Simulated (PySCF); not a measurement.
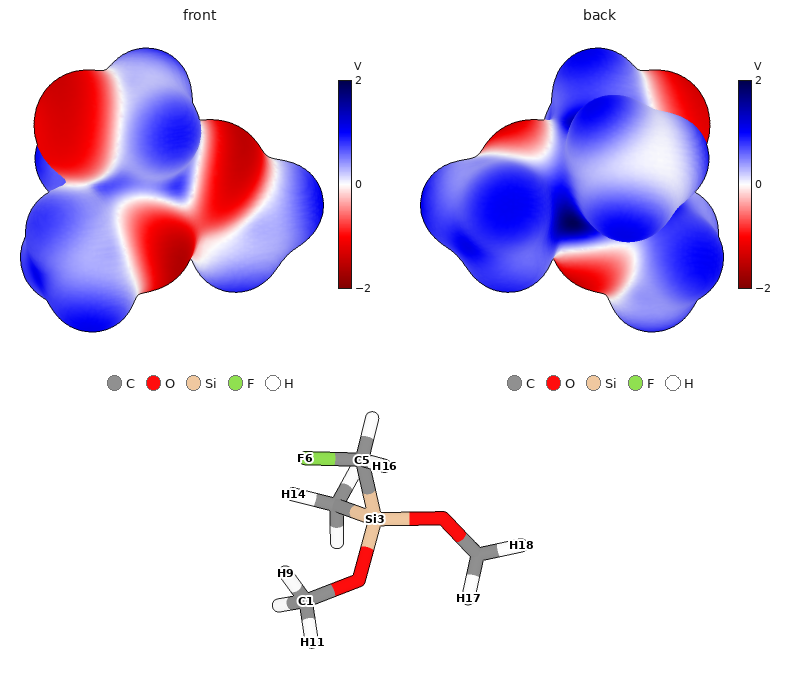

*C$_{4}$H$_{11}$FO$_{2}$Si. The electrostatic potential painted on the density surface at 0.004 e/bohr³, seen from the front and from behind; red is negative and blue positive. The bare structure is drawn below in the same view.*

Geometry: GFN2-xTB.

Theory: PBE0/pcSseg-1, SCF density, gas phase, non-relativistic in PySCF.

```xyz
19

C    -2.0455   -0.7728    1.1875
O    -0.7185   -0.3180    1.1202
Si    0.1076    0.2487   -0.1654
C     0.1653   -1.0363   -1.5728
C    -0.6161    1.9049   -0.8042
F    -1.9314    1.7175   -1.2022
O     1.5547    0.7175    0.3905
C     2.5193   -0.0611    1.0460
H    -2.7336   -0.0178    0.8059
H    -2.1672   -1.6868    0.6033
H    -2.2714   -0.9779    2.2339
H     0.9264   -0.7938   -2.3085
H     0.3873   -2.0294   -1.1881
H    -0.7839   -1.0957   -2.0980
H    -0.0927    2.3040   -1.6736
H    -0.6406    2.6757   -0.0315
H     2.0774   -0.5922    1.8894
H     3.2995    0.6105    1.4037
H     2.9536   -0.7878    0.3566
```

**Which sites attract a positive test charge, and which a negative one?**

A positive charge is drawn to the negative regions and a negative charge to the positive ones. The most negative region (about −1.5 V) lies over O2, the most positive (about +1.8 V) over Si3. O2 is a likely acceptor of a hydrogen bond.

Cost: the PBE0/pcSseg-1 NMR shielding run behind this (19 atoms in its input) took 39 s of wall time on one thread of Arm Neoverse V1, with a peak memory of 0.79 GiB. The host was shared with other jobs, which can slow a run.
